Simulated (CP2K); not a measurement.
# PBE/TZV2P-MOLOPT-PBE-GTH (core potential) run of [CF3]+ (SMILES F[C+](F)F)

What is the vertical ionisation energy of [CF3]+ at PBE/TZV2P-MOLOPT-PBE-GTH (core potential)? 

The calculation is run with CP2K 2026.2.

1 further run of the same task is left out (set aside as unsound or not needed).

### Step 1. The system as given

[CF3]+: 4 atoms, total charge +1, spin state singlet. As SMILES, `F[C+](F)F`. The shape is that of a PBE0-D4/def2-TZVP optimisation.

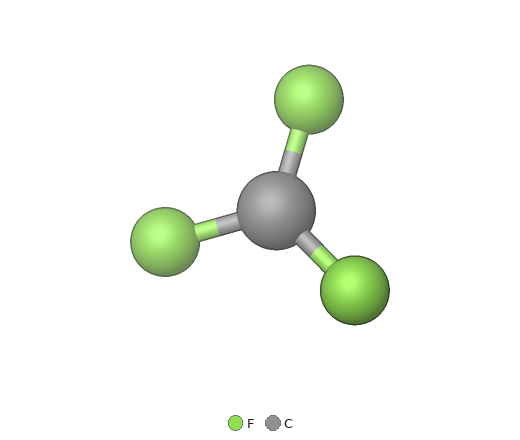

The structure, seen from a chosen angle (fluorine green, carbon grey).

### Step 2. The energy at PBE/TZV2P-MOLOPT-PBE-GTH (core potential)

The input, run.inp:

```
&GLOBAL
  PROJECT run
  RUN_TYPE ENERGY
  PRINT_LEVEL MEDIUM
&END GLOBAL

&FORCE_EVAL
  METHOD QUICKSTEP
  &DFT
    BASIS_SET_FILE_NAME BASIS_MOLOPT_UZH
    POTENTIAL_FILE_NAME POTENTIAL_UZH
    CHARGE 1
    MULTIPLICITY 1
    &QS
      METHOD GPW
      EPS_DEFAULT 1.0E-10
    &END QS
    &MGRID
      CUTOFF 400
      REL_CUTOFF 50
      NGRIDS 4
    &END MGRID
    &POISSON
      PERIODIC NONE
      POISSON_SOLVER MULTIPOLE
    &END POISSON
    &SCF
      SCF_GUESS ATOMIC
      EPS_SCF 1.0E-06
      MAX_SCF 30
      &OT ON
        MINIMIZER CG
        PRECONDITIONER FULL_SINGLE_INVERSE
      &END OT
      &OUTER_SCF
        EPS_SCF 1.0E-06
        MAX_SCF 8
      &END OUTER_SCF
    &END SCF
    &XC
      &XC_FUNCTIONAL PBE
      &END XC_FUNCTIONAL
    &END XC
    &PRINT
      &MOMENTS
        PERIODIC F
        REFERENCE COM
        MAX_MOMENT 1
      &END MOMENTS
      &MO_CUBES
        NLUMO 5
        NHOMO -1
        WRITE_CUBE F
      &END MO_CUBES
      &HIRSHFELD OFF
      &END HIRSHFELD
    &END PRINT
  &END DFT
  &SUBSYS
    &CELL
      ABC [angstrom] 8.3 9.1 8.6
      PERIODIC NONE
    &END CELL
    &COORD
      UNIT bohr
      F      1.3201627    -0.2165626     1.8999306
      C      0.0000000     0.0000000     0.0000000
      F     -1.1517881    -1.8394594    -0.8303457
      F     -0.1681856     2.0560220    -1.0695850
    &END COORD
    &TOPOLOGY
      &CENTER_COORDINATES
      &END CENTER_COORDINATES
    &END TOPOLOGY
    &KIND F
      BASIS_SET TZV2P-MOLOPT-PBE-GTH-q7
      POTENTIAL GTH-PBE-q7
    &END KIND
    &KIND C
      BASIS_SET TZV2P-MOLOPT-PBE-GTH-q4
      POTENTIAL GTH-PBE-q4
    &END KIND
  &END SUBSYS
&END FORCE_EVAL
```

Started as:

```
$ OMP_NUM_THREADS=1 cp2k.psmp -i run.inp > run.out 2>&1
```

Log:

```text
CP2K| version string:                                       CP2K version 2026.2
[...]
 GLOBAL| Method name                                                        CP2K
[...]
 GLOBAL| Run type                                                         ENERGY
[...]
 DFT| Spin restricted Kohn-Sham (RKS) calculation                            RKS
 DFT| Multiplicity                                                             1
[...]
 DFT| Charge                                                                   1
[...]
 FUNCTIONAL| PBE:
 QS| Method:                                                                 GPW
[...]
 QS| Density cutoff [a.u.]:                                                200.0
[...]
 QS| Relative density cutoff [a.u.]:                                        25.0
[...]
                             - Atoms:                                          4
[...]
                             - Spherical basis functions:                    116
[...]
 Number of electrons:                                                         24
[...]
     1 OT CG       0.80E-01    0.7     0.18921279       -74.5513753429 -7.46E+01
[...]
     6 OT CG       0.13E+00    0.7     0.00000055       -78.0164772836 -2.92E-10
  *** SCF run converged in     6 steps ***
[...]
  Overlap energy of the core charge distribution:               0.00000024613274
  Self energy of the core charge distribution:               -206.39155438347598
  Core Hamiltonian energy:                                     58.12206706313622
  Hartree energy:                                              85.62887591210998
  Exchange-correlation energy:                                -15.37586612154465
  Total energy:                                               -78.01647728364168
[...]
                     Mulliken Population Analysis
 #  Atom  Element  Kind  Atomic population                           Net charge
       1     F        1          7.072388                             -0.072388
       2     C        2          2.783957                              1.216043
       3     F        1          7.071996                             -0.071996
       4     F        1          7.071658                             -0.071658
 # Total charge                             24.000000                  1.000000
[...]
  Dipole moment [Debye]
    X=  0.1687416E-02 Y= -0.1038571E-02 Z=  0.1568605E-02  Total=      0.0025272
[...]
 HOMO - LUMO gap [eV] :    7.831594
 ENERGY| Total FORCE_EVAL ( QS ) energy [hartree]            -78.016477283641677
[...]
```

It took 40 s on 1 thread of Arm Neoverse V2, shared host; peak memory 0.58 GiB.

### Step 3. Doublet [CF3]2+, same level

The input, molecule.xyz:

```xyz
4

F      0.698600    -0.114600     1.005400
C      0.000000     0.000000     0.000000
F     -0.609500    -0.973400    -0.439400
F     -0.089000     1.088000    -0.566000
```

The input, gas.inp:

```
&GLOBAL
  PROJECT_NAME gas
  RUN_TYPE ENERGY
  PRINT_LEVEL MEDIUM
&END

&FORCE_EVAL
  METHOD QUICKSTEP
  &DFT
    BASIS_SET_FILE_NAME BASIS_MOLOPT_UZH
    POTENTIAL_FILE_NAME POTENTIAL_UZH
    CHARGE 2
    MULTIPLICITY 2
    LSD T
    &QS
      METHOD GPW
      EPS_DEFAULT 1.0E-10
    &END
    ! plane-wave cutoff in Ry
    &MGRID
      CUTOFF 400
      REL_CUTOFF 50
      NGRIDS 4
    &END
    &POISSON
      PERIODIC NONE
      POISSON_SOLVER MULTIPOLE
    &END
    &SCF
      SCF_GUESS ATOMIC
      EPS_SCF 1.0E-05
      MAX_SCF 40
      &OT
        MINIMIZER DIIS
        PRECONDITIONER FULL_ALL
      &END
      &OUTER_SCF
        EPS_SCF 1.0E-05
        MAX_SCF 2
      &END
    &END
    ! functional
    &XC
      &XC_FUNCTIONAL PBE
      &END
    &END
    ! extra output
    &PRINT
      &MOMENTS
        PERIODIC F
        REFERENCE COM
        MAX_MOMENT 1
      &END
      &MO_CUBES
        NLUMO 2
        NHOMO -1
        WRITE_CUBE F
      &END
      &HIRSHFELD OFF
      &END
    &END
  &END
  &SUBSYS
    ! box in angstrom
    &CELL
      ABC 8.3 9.1 8.6
      PERIODIC NONE
    &END
    &TOPOLOGY
      COORD_FILE_NAME molecule.xyz
      COORD_FILE_FORMAT XYZ
      &CENTER_COORDINATES
      &END
    &END
    &KIND F
      BASIS_SET TZV2P-MOLOPT-PBE-GTH-q7
      POTENTIAL GTH-PBE-q7
    &END
    &KIND C
      BASIS_SET TZV2P-MOLOPT-PBE-GTH-q4
      POTENTIAL GTH-PBE-q4
    &END
  &END
&END
```

Started as:

```
$ OMP_NUM_THREADS=1 cp2k.psmp gas.inp > gas.out
```

Log:

```text
CP2K| version string:                                       CP2K version 2026.2
[...]
 GLOBAL| Method name                                                        CP2K
[...]
 GLOBAL| Run type                                                         ENERGY
[...]
 DFT| Spin unrestricted (spin-polarized) Kohn-Sham calculation               UKS
 DFT| Multiplicity                                                             2
[...]
 DFT| Charge                                                                   2
[...]
 FUNCTIONAL| PBE:
 QS| Method:                                                                 GPW
[...]
 QS| Density cutoff [a.u.]:                                                200.0
[...]
 QS| Relative density cutoff [a.u.]:                                        25.0
[...]
                             - Atoms:                                          4
[...]
                             - Spherical basis functions:                    116
[...]
 Number of electrons:                                                         12
[...]
     1 OT DIIS     0.15E+00    1.1     0.08752194       -73.9621561121 -7.40E+01
[...]
    11 OT DIIS     0.15E+00    1.2     0.00000351       -77.1257412190 -6.11E-08
  *** SCF run converged in    11 steps ***
[...]
  Overlap energy of the core charge distribution:               0.00000024613268
  Self energy of the core charge distribution:               -206.39155438347598
  Core Hamiltonian energy:                                     57.11393743396571
  Hartree energy:                                              86.99918460110469
  Exchange-correlation energy:                                -14.84730911670706
  Total energy:                                               -77.12574121897997
[...]
                     Mulliken Population Analysis
 #  Atom  Element  Kind  Atomic population (alpha,beta) Net charge  Spin moment
       1     F        1         3.558330     3.207540     0.234130     0.350790
       2     C        2         1.326112     1.377139     1.296748    -0.051027
       3     F        1         3.557862     3.207731     0.234407     0.350130
       4     F        1         3.557696     3.207590     0.234714     0.350106
 # Total charge and spin       12.000000    11.000000     2.000000     1.000000
[...]
  Dipole moment [Debye]
    X=  0.2640613E-02 Y= -0.2192853E-02 Z=  0.3776006E-02  Total=      0.0051029
[...]
 WARNING : did not converge in ot_eigensolver
 number of iterations          299  exceeded maximum
 current gradient / target gradient   2.6152991998880270E-005  /    1.0000000000000001E-005
[...]
 HOMO - LUMO gap [eV] :    1.405583
 ENERGY| Total FORCE_EVAL ( QS ) energy [hartree]            -77.125741218979968
[...]
```

It took 62 s on 1 thread of Arm Neoverse V2, shared host; peak memory 0.72 GiB.

### Step 4. Summary of results

At PBE/TZV2P-MOLOPT-PBE-GTH (core potential):

| quantity | value |
| --- | --- |
| singlet [CF3]+: total energy | -78.01648 Eh |
| singlet [CF3]+: HOMO energy | -19.46 eV |
| singlet [CF3]+: LUMO energy | -11.63 eV |
| singlet [CF3]+: HOMO–LUMO gap | 7.83 eV |
| doublet [CF3]2+: total energy | -77.12574 Eh |
| doublet [CF3]2+: HOMO energy (highest over α and β) | -30.44 eV |
| doublet [CF3]2+: LUMO energy (lowest over α and β) | -29.04 eV |
| doublet [CF3]2+: ⟨S²⟩ | 0.753 |
| vertical ionisation energy (to the doublet dication) | 24.238 eV |

**Reading.** The vertical ionisation energy comes to 24.24 eV (2339 kJ/mol). −ε(HOMO) before ionisation, 19.46 eV, is 4.77 eV below this ionisation energy.
